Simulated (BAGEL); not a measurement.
# One shape, several levels: singlet [C3H3]−

Aim: a comparison of 6 runs (HF/3-21G, HF/def2-SVPD, B3LYP/6-31G*, B3LYP/def2-SVPD, PBE0/def2-SVPD, RI-MP2/def2-SVPD) of singlet [C3H3]−. 

The results are computed with BAGEL 1.2.2.

1 further run of the same task is left out (set aside as unsound or not needed).

### 1 Starting point

[C3H3]− has 6 atoms, charge -1, and is taken as a singlet. SMILES of the parent species: `[CH]1C=C1`. The coordinates come from a PBE0-D4/def2-TZVP relaxation. That shape belongs to the parent species and isn't relaxed for this state.

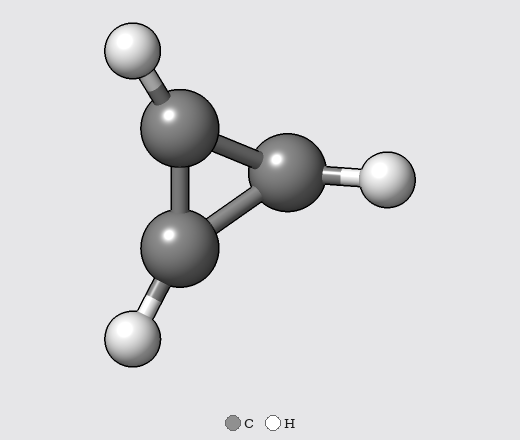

The structure, seen from a chosen angle (carbon grey, hydrogen white).

### 2 The energy at HF/3-21G (density fitting with cc-pvqz-jkfit) (run 1)

Input file job.json:

```json
{ "bagel": [

{
  "title": "molecule",
  "basis": "3-21g",
  "df_basis": "cc-pvqz-jkfit",
  "angstrom": true,
  "geometry": [
    { "atom": "C", "xyz": [      -0.672510,      -0.511460,      -0.389220 ] },
    { "atom": "C", "xyz": [       0.569550,       0.236690,      -0.449260 ] },
    { "atom": "C", "xyz": [       0.154530,      -0.120620,       0.737460 ] },
    { "atom": "H", "xyz": [      -1.684210,      -0.200530,      -0.649440 ] },
    { "atom": "H", "xyz": [       1.315420,       0.727680,      -1.051860 ] },
    { "atom": "H", "xyz": [       0.317210,      -0.131770,       1.802310 ] }
  ]
},

{
  "title": "hf",
  "charge": -1
},

{
  "title": "print",
  "file": "orbitals.molden",
  "orbitals": true
}

]}
```

Run with:

```bash
$ BAGEL_NUM_THREADS=1 BAGEL job.json > job.out
```

Log:

```text
* using 1 threads per process

  ===============================================================
  ===============================================================

  *** Geometry ***

  { "atom" : "C", "xyz" : [     -1.270860,     -0.966519,     -0.735519 ] },
  { "atom" : "C", "xyz" : [      1.076294,      0.447279,     -0.848978 ] },
  { "atom" : "C", "xyz" : [      0.292019,     -0.227939,      1.393597 ] },
  { "atom" : "H", "xyz" : [     -3.182696,     -0.378947,     -1.227264 ] },
  { "atom" : "H", "xyz" : [      2.485784,      1.375116,     -1.987727 ] },
  { "atom" : "H", "xyz" : [      0.599440,     -0.249009,      3.405872 ] },

  Number of auxiliary basis functions:      471

  Since a DF basis is specified, we compute 2- and 3-index integrals:
    o Being stored without compression. Storage requirement is 0.004 GB

  Number of basis functions:       33
  Number of electrons      :       21

    * METHOD: MOLECULE                             0.10

  *** RHF ***

  === Nuclear Repulsion ===
    58.2705417905

      * DIIS with orbital gradients will be used.

  === RHF iteration (3-21g) ===
      0       -114.26795221          0.03301670           0.01
      1       -114.36901910          0.01157896           0.01
      2       -114.38526598          0.00245000           0.01
      3       -114.38620948          0.00035340           0.01
      4       -114.38627526          0.00011107           0.01
      5       -114.38628364          0.00004405           0.01
      6       -114.38628528          0.00001505           0.01
      7       -114.38628547          0.00000260           0.01
      8       -114.38628548          0.00000054           0.01
      9       -114.38628548          0.00000019           0.01
     10       -114.38628548          0.00000006           0.01
     11       -114.38628548          0.00000002           0.01
     12       -114.38628548          0.00000001           0.01
    * SCF iteration converged.

    * Permanent dipole moment:
           (   -0.929586,    -1.123260,    -0.663268) a.u.

    * METHOD: HF                                   0.13

    * METHOD: PRINT                                0.00

  ===============================================================
```

It took 0.52 s on 1 thread of Intel Xeon 6975P-C (Granite Rapids), shared host; peak memory 0.081 GiB.

### 3 A single-point energy at HF/def2-SVPD (density fitting with cc-pvqz-jkfit) (run 2)

Input file calc.json:

```json
{ "bagel" : [

{
  "title" : "molecule",
  "basis" : "def2-svpd.json",
  "df_basis" : "cc-pvqz-jkfit",
  "angstrom" : true,
  "geometry" : [
    { "atom" : "C", "xyz" : [   -0.672510,   -0.511460,   -0.389220 ] },
    { "atom" : "C", "xyz" : [    0.569550,    0.236690,   -0.449260 ] },
    { "atom" : "C", "xyz" : [    0.154530,   -0.120620,    0.737460 ] },
    { "atom" : "H", "xyz" : [   -1.684210,   -0.200530,   -0.649440 ] },
    { "atom" : "H", "xyz" : [    1.315420,    0.727680,   -1.051860 ] },
    { "atom" : "H", "xyz" : [    0.317210,   -0.131770,    1.802310 ] }
  ]
},
{ "title" : "hf", "charge" : -1 },
{ "title" : "print", "file" : "orbitals.molden", "orbitals" : true }

]}
```

The basis set def2-SVPD is read from a file made from the Basis Set Exchange's data (not shown).

Run with:

```bash
$ BAGEL_NUM_THREADS=1 BAGEL calc.json > calc.out
```

Log:

```text
* using 1 threads per process

  ===============================================================
  ===============================================================

  *** Geometry ***

  { "atom" : "C", "xyz" : [     -1.270860,     -0.966519,     -0.735519 ] },
  { "atom" : "C", "xyz" : [      1.076294,      0.447279,     -0.848978 ] },
  { "atom" : "C", "xyz" : [      0.292019,     -0.227939,      1.393597 ] },
  { "atom" : "H", "xyz" : [     -3.182696,     -0.378947,     -1.227264 ] },
  { "atom" : "H", "xyz" : [      2.485784,      1.375116,     -1.987727 ] },
  { "atom" : "H", "xyz" : [      0.599440,     -0.249009,      3.405872 ] },

  Number of auxiliary basis functions:      471

  Since a DF basis is specified, we compute 2- and 3-index integrals:
    o Being stored without compression. Storage requirement is 0.027 GB

  Number of basis functions:       84
  Number of electrons      :       21

    * METHOD: MOLECULE                             0.14

  *** RHF ***

  === Nuclear Repulsion ===
    58.2705417905

      * DIIS with orbital gradients will be used.

  === RHF iteration (def2-svpd.json) ===
      0       -114.79332093          0.02438595           0.03
      1       -114.93326862          0.01808236           0.03
      2       -115.00862768          0.00189281           0.03
      3       -115.01087334          0.00041811           0.03
      4       -115.01116477          0.00021360           0.03
      5       -115.01127363          0.00012159           0.03
      6       -115.01131529          0.00004627           0.03
      7       -115.01132261          0.00001755           0.02
      8       -115.01132359          0.00000745           0.02
      9       -115.01132377          0.00000491           0.02
     10       -115.01132388          0.00000216           0.02
     11       -115.01132391          0.00000107           0.03
     12       -115.01132391          0.00000053           0.02
     13       -115.01132391          0.00000023           0.02
     14       -115.01132391          0.00000010           0.02
     15       -115.01132391          0.00000003           0.02
     16       -115.01132391          0.00000002           0.02
     17       -115.01132391          0.00000001           0.02
    * SCF iteration converged.

    * Permanent dipole moment:
           (   -0.931645,    -1.211769,    -0.690647) a.u.

    * METHOD: HF                                   0.53

    * METHOD: PRINT                                0.01

  ===============================================================
```

Run time: 1 s. Hardware: 1 thread of Intel Xeon 6975P-C (Granite Rapids), shared host; peak memory 0.089 GiB.

Runs 3 to 5 aren't shown in full; the table further down has their settings and results.

### 4 The energy at RI-MP2/def2-SVPD (density fitting with cc-pvqz-jkfit) (run 6)

Input file input.json:

```json
{ "bagel": [

{
  "title": "molecule",
  "basis": "def2-svpd.json",
  "df_basis": "cc-pvqz-jkfit",
  "angstrom": true,
  "geometry": [
    { "atom": "C", "xyz": [      -0.672510,      -0.511460,      -0.389220 ] },
    { "atom": "C", "xyz": [       0.569550,       0.236690,      -0.449260 ] },
    { "atom": "C", "xyz": [       0.154530,      -0.120620,       0.737460 ] },
    { "atom": "H", "xyz": [      -1.684210,      -0.200530,      -0.649440 ] },
    { "atom": "H", "xyz": [       1.315420,       0.727680,      -1.051860 ] },
    { "atom": "H", "xyz": [       0.317210,      -0.131770,       1.802310 ] }
  ]
},

{ "title": "hf", "charge": -1 },

{ "title": "mp2", "charge": -1, "ncore": 3 }

]}
```

The basis set def2-SVPD is read from a file made from the Basis Set Exchange's data (not shown).

Run with:

```bash
$ BAGEL_NUM_THREADS=1 BAGEL input.json > input.out
```

Log:

```text
* using 1 threads per process

  ===============================================================
  ===============================================================

  *** Geometry ***

  { "atom" : "C", "xyz" : [     -1.270860,     -0.966519,     -0.735519 ] },
  { "atom" : "C", "xyz" : [      1.076294,      0.447279,     -0.848978 ] },
  { "atom" : "C", "xyz" : [      0.292019,     -0.227939,      1.393597 ] },
  { "atom" : "H", "xyz" : [     -3.182696,     -0.378947,     -1.227264 ] },
  { "atom" : "H", "xyz" : [      2.485784,      1.375116,     -1.987727 ] },
  { "atom" : "H", "xyz" : [      0.599440,     -0.249009,      3.405872 ] },

  Number of auxiliary basis functions:      471

  Since a DF basis is specified, we compute 2- and 3-index integrals:
    o Being stored without compression. Storage requirement is 0.027 GB

  Number of basis functions:       84
  Number of electrons      :       21

    * METHOD: MOLECULE                             0.14

  *** RHF ***

  === Nuclear Repulsion ===
    58.2705417905

      * DIIS with orbital gradients will be used.

  === RHF iteration (def2-svpd.json) ===
      0       -114.79332093          0.02438595           0.03
      1       -114.93326862          0.01808236           0.02
      2       -115.00862768          0.00189281           0.02
      3       -115.01087334          0.00041811           0.02
      4       -115.01116477          0.00021360           0.03
      5       -115.01127363          0.00012159           0.02
      6       -115.01131529          0.00004627           0.02
      7       -115.01132261          0.00001755           0.02
      8       -115.01132359          0.00000745           0.02
      9       -115.01132377          0.00000491           0.02
     10       -115.01132388          0.00000216           0.02
     11       -115.01132391          0.00000107           0.02
     12       -115.01132391          0.00000053           0.03
     13       -115.01132391          0.00000023           0.02
     14       -115.01132391          0.00000010           0.02
     15       -115.01132391          0.00000003           0.02
     16       -115.01132391          0.00000002           0.02
     17       -115.01132391          0.00000001           0.03
    * SCF iteration converged.

    * Permanent dipole moment:
           (   -0.931645,    -1.211769,    -0.690647) a.u.

    * METHOD: HF                                   0.50

  *** RHF ***

  === Nuclear Repulsion ===
    58.2705417905

      * DIIS with orbital gradients will be used.

  === RHF iteration (def2-svpd.json) ===
      0       -115.01132391          0.00000001           0.02
    * SCF iteration converged.

    * Permanent dipole moment:
           (   -0.931644,    -1.211769,    -0.690647) a.u.

  === DF-MP2 calculation ===

    * freezing 3 orbitals
    * 3-index integral transformation done
    * assembly done

      MP2 correlation energy:   -0.4295021174      0.02

      MP2 total energy:       -115.4408260282

    * METHOD: MP2                                  0.07

  ===============================================================
```

Wall time 1 s (1 thread of Intel Xeon 6975P-C (Granite Rapids), shared host); peak memory 0.089 GiB.

### 5 The series

```csv
run,level,frozen core orbitals,energy (Eh),HOMO energy (eV),LUMO energy (eV),HOMO–LUMO gap (eV),wall time
1,HF/3-21G (density fitting with cc-pvqz-jkfit),–,-114.386285,2.47,11.43,8.95,0.52 s
2,HF/def2-SVPD (density fitting with cc-pvqz-jkfit),–,-115.011324,1.33,7.04,5.71,1 s
3,"B3LYP/6-31G* (density fitting with cc-pvqz-jkfit, spherical functions)",–,-115.854968,5.40,6.93,1.53,2.8 s
4,B3LYP/def2-SVPD (density fitting with cc-pvqz-jkfit),–,-115.825125,3.62,5.11,1.49,5.7 s
5,PBE0/def2-SVPD (density fitting with cc-pvqz-jkfit),–,-115.676895,3.49,5.39,1.90,6 s
6,RI-MP2/def2-SVPD (density fitting with cc-pvqz-jkfit),3,-115.440826,–,–,–,1 s
```

### 6 Outcome

| quantity | value |
| --- | --- |
| run 6: total energy | -115.44083 Eh |
| run 6: correlation energy (3 core orbitals frozen) | -429.5 mEh |

What this shows: Over runs 1, 2, 3, 4, 5 the HOMO–LUMO gap runs from 1.49 eV (B3LYP/def2-SVPD) to 8.95 eV (HF/3-21G). The two ends differ in method and basis. The empty levels of an anion lie above zero and hang on the basis. Totals of different functionals can't be ranked against each other. In runs 1, 2, 3, 4, 5 the HOMO lies above zero, so the outermost electron may be held by the basis alone. All runs together took 17 s, the longest 6 s.
